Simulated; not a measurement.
**Single-point calculation, with input and output: YbSi$_{2}$**

YbSi$_{2}$ (3 atoms in the cell), computed with DFT PBE, scalar-relativistic, plane waves, PAW, no spin polarisation.

Figures and captions count atoms from 1; the log counts them from 0 in places.

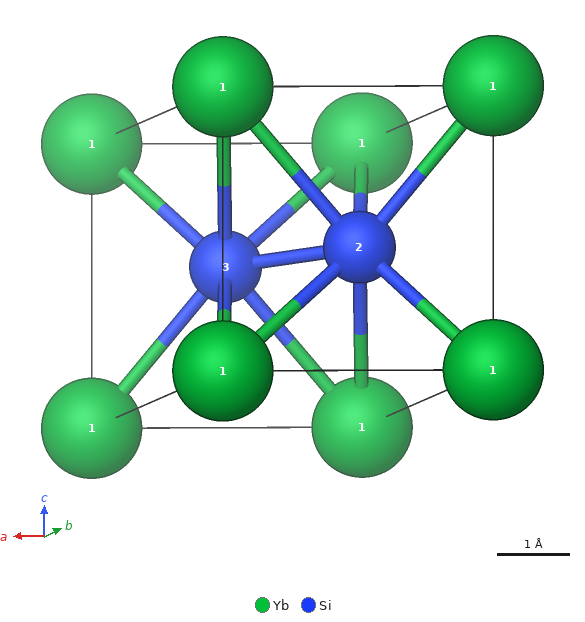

*The structure as given in the input (ball-and-stick view of the cell of the calculation, seen at an oblique angle; atoms are numbered from 1 in the order of the input).*

Results in brief

- outcome: converged
- space group (tolerance 0.01 Å): P6/mmm (191)
- electrons treated: 32
- free energy: −15067.5729 eV
- Fermi energy: 14.095 eV
- gap on the k-point mesh: none (metallic)
- pressure: 15.58 GPa
- largest force (length of the vector): under 0.001 eV/Å
- hardware: 4 threads of Arm Neoverse V2, 24 GiB of memory available, shared host
- wall time: 0.82 s (CPU time 2.6 s)
- peak memory: 0.36 GiB

Input
```yaml
crystal:
  lattice:
    - [3.7676623748, 0.0, 0.0]
    - [-1.8838311875, 3.2628913295, 0.0]
    - [0.0, 0.0, 4.0794818866]
  atoms:
    - { symbol: Yb, position: [0.0, 0.0, 0.0] }
    - { symbol: Si, position: [0.3333333333, 0.6666666667, 0.5] }
    - { symbol: Si, position: [0.6666666667, 0.3333333333, 0.5] }
basis:
  ecutwfc: 420
  ecutrho_ratio: 4
kpoints:
  mp_grid: { grid: [8, 8, 6] }
hamiltonian:
  xc: pbe
scf:
  occupations: { method: gaussian, width: 0.05 }
output:
  forces: true
  stress: true
  eigenvalues: true
```

Command:
```bash
dft run input.yaml --threads 4 --pin off --max-ram 6144MiB --backend cpu --events-out ev --progress --plain --runs-dir out
```

Output
```
Engine: dft, aarch64-unknown-linux-gnu
Pseudopotentials: kind: paw
Pseudopotential: Yb, paw, valence charge 24, recommended cutoff 420 eV (normal), Yb.paw
Pseudopotential: Si, paw, valence charge 4, recommended cutoff 420 eV (normal), Si.paw
Functional definition: PBE
  parameter kappa = 0.804
  parameter beta = 0.06672455060314922
  exchange = pbe_x(kappa = kappa, mu = beta*pi^2/3)
  correlation = pbe_c(beta = beta)
Crystal: 3 atoms, lattice volume = 50.151 Å³
Basis set: ecut = 420 eV, 985 PW (Γ), exchange–correlation on 54×54×60 points (8 copies of the dense FFT grid, shifted against one another)
Bands: 20, of which v1, the nominal top of the filled ones, is band 16 counted from 1 (15 counted from 0)
Symmetry: 24 space group operations
Space group: P6/mmm (ITA 191), of the structure as read, at distance tolerance 3.7e-5 Å
k-points: 40 of 384
Non-local potential: Yb, projectors of the file, l = 0: 3, l = 1: 2, l = 2: 2, l = 3: 3
Non-local potential: Si, projectors of the file, l = 0: 2, l = 1: 2, l = 2: 2
PAW form: soft (Blöchl's): semilocal exchange-correlation on the pseudo side does not see the compensation charge
PAW one-centre angular grid: Yb, 590 points (default); XC on 64 Gauss nodes
PAW one-centre angular grid: Si, 110 points (default); XC on 64 Gauss nodes
Initial density: superposition of atomic densities (neutral atoms: chi_scale 0, normalization atom), corrected by the library's trained network
Initial wavefunctions: pseudopotential atomic-orbital guess
Functional: x = pbe(κ = 0.804, μ = 0.2195149727645171), c = pbe(β = 0.06672455060314922)
SCF iter   1: F=—  HF=-15067.574502 eV  |F-HF|=—  |Δ(HF+E_count)|=         —  Δρ=2.78e-3  dr2=8.56e-3  ethr=1.77e-3  ⟨swp⟩=6.7  Hψ=4523  notcnv=0
preconditioner: auto → Kerker (q_TF=auto, 2.531 Å⁻¹)  [metal: Δε(μ)=0.046 eV  Ē_g=9.650 eV  σ=0.050 eV  W_gap=0.48  n_scr=20 (ndim 8)  ℏωp=28.7 eV  f_vac=0.000  D(μ)=1.43/eV (n_scr^D=8)]
SCF iter   2: F=—  HF=-15067.573294 eV  |F-HF|=—  |Δ(HF+E_count)|=   1.21e-3  Δρ=1.11e-3  dr2=1.45e-3  ethr=2.68e-5  ⟨swp⟩=2.1  Hψ=1735  notcnv=0
SCF iter   3: F=—  HF=-15067.572946 eV  |F-HF|=—  |Δ(HF+E_count)|=   3.48e-4  Δρ=7.34e-4  dr2=5.57e-4  ethr=4.54e-6  ⟨swp⟩=2.0  Hψ=1227  notcnv=0
SCF iter   4: F=—  HF=-15067.572880 eV  |F-HF|=—  |Δ(HF+E_count)|=   6.57e-5  Δρ=3.09e-4  dr2=9.35e-5  ethr=1.74e-6  ⟨swp⟩=1.1  Hψ=807  notcnv=0
SCF iter   5: F=—  HF=-15067.572878 eV  |F-HF|=—  |Δ(HF+E_count)|=   2.58e-6  Δρ=6.86e-5  dr2=3.57e-6  ethr=2.92e-7  ⟨swp⟩=2.1  Hψ=1291  notcnv=0
SCF iter   6: F=—  HF=-15067.572878 eV  |F-HF|=—  |Δ(HF+E_count)|=   4.75e-7  Δρ=2.34e-5  dr2=4.23e-7  ethr=1.12e-8  ⟨swp⟩=2.4  Hψ=1330  notcnv=0
SCF iter   7: F=—  HF=-15067.572878 eV  |F-HF|=—  |Δ(HF+E_count)|=   8.04e-8  Δρ=1.19e-5  dr2=1.04e-7  ethr=3.13e-10  ⟨swp⟩=7.7  Hψ=4619  notcnv=0
SCF iter   8: F=-15067.572878 eV  HF=-15067.572878 eV  |F-HF|=3.13e-9  |Δ(HF+E_count)|=   2.75e-8  Δρ=3.39e-6  dr2=5.90e-9  ethr=3.13e-10  ⟨swp⟩=5.2  Hψ=3471  notcnv=0
SCF 1 converged in 8 iterations: F = -15067.572878 eV  dr2 = 5.90e-9
  greatest PAW one-centre occupation: 0.997 electrons in one spin orbital (limit 2), on the Yb atom at site 0 (counted from 0), in its partial waves of l = 0
```

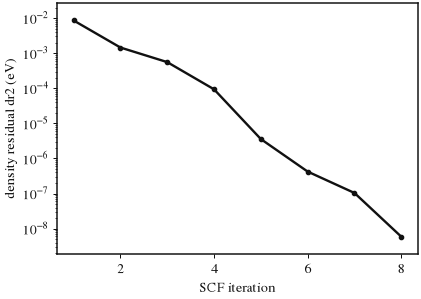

*Convergence of the self-consistent field: density residual dr2 against the SCF iteration.*

The residual falls at every step.

```
SCF converged after 8 iterations
Free energy (F): -15067.572878 eV
Harris-Foulkes:  -15067.572878 eV  (|F-HF|=3.13e-9)
Internal energy: -15067.570772 eV  (E = F + TS)
E sigma→0 (E₀):  -15067.571825 eV
Entropy (-TS):   -0.002106 eV (-0.702 meV/atom)
Fermi energy:    14.095004 eV
--- Per-component energies (eV) ---
  E_band       = 139.114198
  E_kinetic    = 455.176179
  E_local      = -6300.595361  (includes V_loc(G=0)·N_el)
  E_nonlocal   = 586.673047
  E_hartree    = 2790.715505
  E_xc         = -282.773646
  E_vxc        = -308.982092  (∫ρ·V_xc dr)
  E_paw        = -8371.213373  (= ΣΔE_a)
  E_vpaw       = 125.404451  (= ΣTr[D̂ρ^β])
  E_aug_tail   = 0.000015  (compensation charges beyond the density's cutoff)
  E_ewald      = -3945.553137
  E_smearing   = -0.002106  (= −TS)
  E_closure    = 0.000000  (closes the sum)
  Σ components = -15067.572878   (vs F -15067.572878, Δ=0.00e0)
--- Forces (eV/Å), atoms counted from 1 ---
  atom   1  Yb     0.00000000     0.00000000     0.00000000
  atom   2  Si    -0.00000000     0.00000000     0.00000000
  atom   3  Si     0.00000000    -0.00000000     0.00000000
  max |Σ_I F_I| component: 1.85e-17 eV/Å
--- Stress (GPa, compression-positive) ---
       22.995385      -0.000000       0.000000
       -0.000000      22.995385       0.000000
        0.000000       0.000000       0.740740
  P = ⅓ Tr σ = 15.5772 GPa (155.772 kbar)
--- Band table (eV; the first three rows and the last of 40) ---
  k-point 0: bands = ["-37.3089", "-9.7606", "-9.4890", "-9.4890", "0.8483", "10.9101", "10.9101", "10.9336", "12.5153", "13.1817", "13.2161", "13.2161", "13.3428", "13.3428", "13.5526", "13.5786", "15.1778", "15.7572", "15.7572", "18.2175"]
  k-point 1: bands = ["-37.3084", "-9.7996", "-9.4864", "-9.4864", "1.0763", "9.5728", "11.0128", "11.0128", "13.2252", "13.2287", "13.2330", "13.2330", "13.3810", "13.3810", "13.5787", "14.2600", "15.0011", "15.0011", "15.2891", "17.9133"]
  k-point 2: bands = ["-37.3075", "-9.8759", "-9.4812", "-9.4812", "1.5995", "8.0034", "11.2400", "11.2400", "13.2996", "13.2996", "13.3050", "13.3191", "13.5030", "13.5030", "13.5789", "14.1031", "14.1031", "15.5986", "16.1826", "16.4969"]
  k-point 39: bands = ["-37.2968", "-9.8141", "-9.6908", "-9.6207", "4.1262", "5.0986", "8.4719", "11.1214", "11.2957", "13.3495", "13.3757", "13.3838", "13.3872", "13.4003", "13.4301", "13.5511", "15.6177", "17.0546", "19.1509", "19.4628"]
```

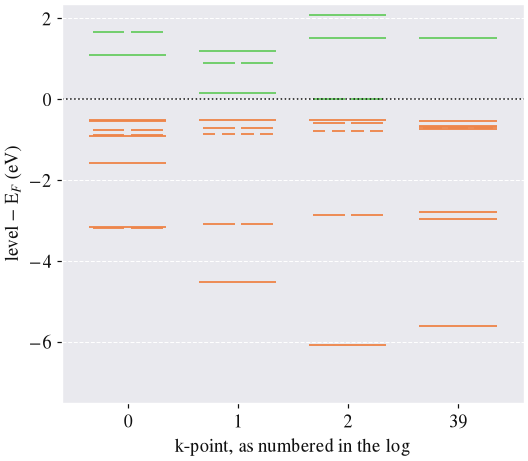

*Kohn–Sham levels near the Fermi level (dotted) at the few k-points that the log prints; levels within 0.02 eV of each other stand side by side.*

The system is metallic on the full mesh.
